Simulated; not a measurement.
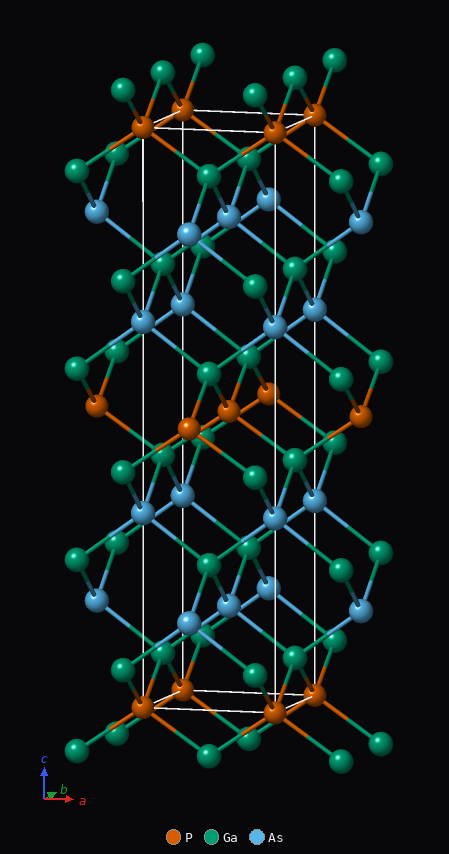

This ball-and-stick model is shown slightly off an axis. Thin lines show the conventional unit cell, with boundary atoms drawn in all their periodic places. Atoms just outside the outline that bond to atoms inside are added.

Ga3As2P, space group I-4m2 (No. 119), a = 3.955 Å, b = 3.955 Å, c = 16.783 Å, α = 90.00°, β = 90.00°, γ = 90.00°. Starting structure: a structure type filled with these elements by a generator (whether the compound takes this form wasn't checked). Earlier steps of the study, as a rule a relaxation of our own, may have changed the cell and positions, so they can lie some per cent off the listed ones. It was run through an electronic-structure code as a DFT input.

This one geometry was computed with an electronic-structure code (DFT, plane waves, PAW) at five levels of theory: r2SCAN, HSE06, PBE, PBE with spin-orbit coupling and PBE0. It was relaxed beforehand with r2SCAN.

Q: Which level gives the highest pressure at this volume, and what does that say about its equilibrium volume?

A: Highest: PBE (2.7 GPa) and PBE with spin-orbit coupling (2.7 GPa), which points to the largest equilibrium volume. Lowest, with the smallest volume: r2SCAN (0.0 GPa) and PBE0 (0.4 GPa). Levels within 0.5 GPa of each other can't be told apart.

Q: How does the band gap change with the level of theory?

A: PBE with spin-orbit coupling: a gap of 0.78 eV, direct; PBE: a gap of 0.87 eV, direct; r2SCAN: a gap of 1.37 eV, direct; HSE06: a gap of 1.77 eV, direct; PBE0: a gap of 2.36 eV, direct.

Q: Collect the results in a table.

A:
| level | cutoff (eV) | k-mesh of the run's cell | gap (eV) | pressure (GPa) |
| --- | --- | --- | --- | --- |
| r2SCAN | 500 | 10×10×10 | 1.37 | 0.0 |
| HSE06 | 420 | 6×6×6 | 1.77 | 0.6 |
| PBE | 420 | 10×10×10 | 0.87 | 2.7 |
| PBE with spin-orbit coupling | 420 | 10×10×10 | 0.78 | 2.7 |
| PBE0 | 420 | 6×6×6 | 2.36 | 0.4 |

Gaps are taken on the k-mesh, the band path or extra points of each run.

Cost: 5 timed runs behind this (inputs of 6 atoms) took 22 s to 8.4 min of wall time each (median 2 min), on 4 threads of Arm Neoverse V2. Among them: PBE band structure, 22 s; r2SCAN single point, 43 s; HSE06 single point, 7.7 min; PBE0 single point, 8.4 min. Launch command: `dft run input.yaml --threads 4 --pin off --max-ram 6451MiB --backend cpu --events-out ev --progress --plain --runs-dir out`. The times give a sense of scale, and aren't a controlled comparison. The hosts were shared, and the program was a development build.
